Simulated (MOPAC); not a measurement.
# Frequency calculation, with input and output: InF

InF, SMILES [F][In], computed with PM6-D3, closed shell, dispersion D3 (MOPAC 23.2.5).

The geometry was optimised with PM6-D3.

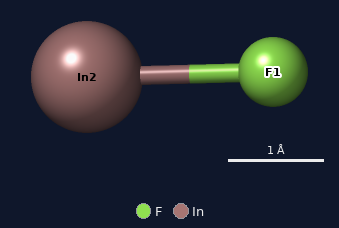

Fig. 1: The structure (ball-and-stick view, seen at a tilt; atoms are numbered from 1 in the order of the input). Sticks mark near contacts. Bond lengths as drawn: F–In 1.98 Å.

Key numbers

- outcome: converged
- heat of formation: −51.42 kcal/mol
- basis functions: 8
- zero-point energy: 0.001517 hartree
- wavenumbers, lowest and highest: 666 cm⁻¹
- hardware: 1 thread of Arm Neoverse V1, 24 GiB of memory available, shared host
- peak memory: 0.072 GiB

Remarks

MOPAC's energies along a path are heats of formation.

Input (mol.mop)
```
FORCE THERMO(200,600,200) PM6-D3 AUX(PRECISION=6) THREADS=1
FIn charge 0

F -0.001857 1 0.001112 1 0.021085 1
In 0.000804 1 -0.000306 1 2.002888 1
```

Run as:
```bash
mopac mol.mop
```

What the program printed
```
MOPAC v23.2.5
PM6-D3 CALCULATION RESULTS

 *  PM6-D3     - CORRECT DISPERSION USING D3 METHOD
 *  FORCE      - FORCE CALCULATION SPECIFIED
 *  THREADS=1  - MULTI-THREADING NOT USED
 *  AUX        - OUTPUT AUXILIARY INFORMATION
 *  THERMO     - THERMODYNAMIC QUANTITIES TO BE CALCULATED
FORCE THERMO(200,600,200) PM6-D3 AUX(PRECISION=6) THREADS=1
 FIn charge 0

   ATOM   CHEMICAL          X               Y               Z
  NUMBER   SYMBOL      (ANGSTROMS)     (ANGSTROMS)     (ANGSTROMS)

     1       F         -0.00185700  *   0.00111200  *   0.02108500  *
     2      In          0.00080400  *  -0.00030600  *   2.00288800  *

          CARTESIAN COORDINATES

    NO.       ATOM           X           Y           Z

     1         F         -0.0019      0.0011      0.0211
     2        In          0.0008     -0.0003      2.0029

           Empirical Formula: F In  =     2 atoms

      MOLECULAR POINT GROUP   :   C*v

      RHF CALCULATION, NO. OF DOUBLY OCCUPIED LEVELS = 5

          HEAT OF FORMATION =     -51.422734 KCALS/MOLE

          CARTESIAN COORDINATE DERIVATIVES

   NUMBER  ATOM         X            Y            Z

     1       F      0.002866     0.000000     0.000000
     2      In     -0.002866     0.000000     0.000000

 DIPOLE           X         Y         Z       TOTAL
 POINT-CHG.     5.717     0.000     0.000     5.717
 HYBRID        -2.413     0.000     0.000     2.413
 SUM            3.304     0.000     0.000     3.304

          GRADIENT NORM =   0.00405

          MOLECULAR WEIGHT =  133.82

          ROTATIONAL CONSTANTS IN CM(-1)

          A =    0.00000000   B =    0.26330299   C =    0.26330299

           PRINCIPAL MOMENTS OF INERTIA IN UNITS OF 10**(-40)*GRAM-CM**2

          A =        0.0000   B =      106.3138   C =      106.3138

          ORIENTATION OF MOLECULE IN FORCE CALCULATION

    NO.       ATOM         X         Y         Z

     1          F      -1.7004    0.0000    0.0000
     2         In       0.2814    0.0000    0.0000

    FIRST DERIVATIVES WILL BE USED IN THE CALCULATION OF SECOND DERIVATIVES

          ESTIMATED TIME TO COMPLETE CALCULATION =        0.00 SECONDS

    FOR POINT-GROUP C*v  THERE ARE  84 UNIQUE SYMMETRY FUNCTIONS.

 STEP:   1 TIME =     0.00 SECS, INTEGRAL =      0.00 TIME LEFT: 172800.00
 STEP:   2 TIME =     0.01 SECS, INTEGRAL =      0.01 TIME LEFT: 172799.99
 STEP:   3 TIME =     0.00 SECS, INTEGRAL =      0.01 TIME LEFT: 172799.99
 STEP:   4 TIME =     0.00 SECS, INTEGRAL =      0.01 TIME LEFT: 172799.99
 STEP:   5 TIME =     0.00 SECS, INTEGRAL =      0.01 TIME LEFT: 172799.99
 STEP:   6 TIME =     0.00 SECS, INTEGRAL =      0.01 TIME LEFT: 172799.99

(To convert to Hartree/Bohr^2, multiply by (10^(-21) x N x a0^2)/(4.184 x 627.51) =  0.0642)

           FORCE MATRIX IN MILLIDYNES/ANGSTROM

                  F  1      In  2
 ------------------------------
     F    1   4.257629
    In    2   4.257615   4.257601

          HEAT OF FORMATION =     -51.422734 KCALS/MOLE

          ZERO POINT ENERGY       0.952 KCAL/MOL

           NORMAL COORDINATE ANALYSIS (Total motion = 1 Angstrom)

   Root No.       1

                 1 Sig

                 665.8

           1    0.8580
           2   -0.0000
           3   -0.0000
           4   -0.1420
           5   -0.0000
           6    0.0000

           MASS-WEIGHTED COORDINATE ANALYSIS (NORMAL COORDINATES)

   Root No.       1

                 1 Sig

                 665.8

           1    0.9263
           2   -0.0000
           3   -0.0000
           4   -0.3768
           5   -0.0000
           6    0.0000

          DESCRIPTION OF VIBRATIONS

 VIBRATION          1    1Sig        ATOM PAIR     ENERGY CONTRIBUTION    RADIAL
 FREQUENCY           665.81         F 1 -- In2        +100.0% (100.0%)    100.0%
 TRANSITION DIPOLE   3.0447
 TRAVEL (Ang.)       0.0788
 REDUCED MASS       16.3012
 EFFECTIVE MASS     27.6801
 FORCE CONSTANT      4.2576

      SYMMETRY NUMBER FOR POINT-GROUP C*v =  1

          SYSTEM IS A GROUND STATE

 FIn charge 0

          MOLECULE IS LINEAR

          THERE ARE  1 GENUINE VIBRATIONS IN THIS SYSTEM
          THIS THERMODYNAMICS CALCULATION IS LIMITED TO
          MOLECULES WHICH HAVE NO INTERNAL ROTATIONS

                    CALCULATED THERMODYNAMIC PROPERTIES
                                          *
   TEMP. (K)   PARTITION FUNCTION   H.O.F.    ENTHALPY  HEAT CAPACITY ENTROPY
                                   KCAL/MOL   CAL/MOLE    CAL/K/MOL  CAL/K/MOL

 298.00  VIB.     0.1042D+01                    79.6731     0.8954     0.3488
         ROT.     0.7866D+03                   592.1869     1.9872    15.2374
         INT.     0.8195D+03                   671.8599     2.8826    15.5862
         TRA.     0.1497D+28                  1480.4672     4.9680    40.5841
         TOT.                      -51.423    2152.3271     7.8506    56.1703

 200.00  VIB.     0.1008D+01                    15.9607     0.3854     0.0964
         ROT.     0.5279D+03                   397.4409     1.9872    14.4449
         INT.     0.5324D+03                   413.4016     2.3726    14.5413
         TRA.     0.8228D+27                   993.6021     4.9680    38.6030
         TOT.                      -52.168    1407.0037     7.3407    53.1443

 400.00  VIB.     0.1100D+01                   190.9983     1.2583     0.6675
         ROT.     0.1056D+04                   794.8817     1.9872    15.8224
         INT.     0.1162D+04                   985.8801     3.2455    16.4899
         TRA.     0.2327D+28                  1987.2043     4.9680    42.0466
         TOT.                      -50.602    2973.0843     8.2135    58.5364

 600.00  VIB.     0.1254D+01                   483.6328     1.6139     1.2559
         ROT.     0.1584D+04                  1192.3226     1.9872    16.6281
         INT.     0.1986D+04                  1675.9553     3.6011    17.8840
         TRA.     0.4276D+28                  2980.8064     4.9680    44.0609
         TOT.                      -48.918    4656.7617     8.5691    61.9450

   *: NOTE: HEATS OF FORMATION ARE RELATIVE TO THE
            ELEMENTS IN THEIR STANDARD STATE AT 298K
              (=  Standard Enthalpy of Formation).

            Hvib:  Zero-point energy is not included.
                   frequencies of less than zero cm-1 are not included.
            Hrot = (3/2)RT
            Htra = (3/2)RT + pV = (5/2)RT

            Heat capacity is Cp, not Cv

           FORCE CONSTANT IN CARTESIAN COORDINATES (Millidynes/A)

    ATOM   CHEMICAL       X               Y               Z
   NUMBER   SYMBOL  FORCE CONSTANT  FORCE CONSTANT  FORCE CONSTANT

      1       F        4.257614        0.001391        0.001391
      2      In        4.257614        0.001391        0.001391

 *                    *
 * JOB ENDED NORMALLY *
 *                    *

 TOTAL JOB TIME:             0.02 SECONDS

 == MOPAC DONE ==
```
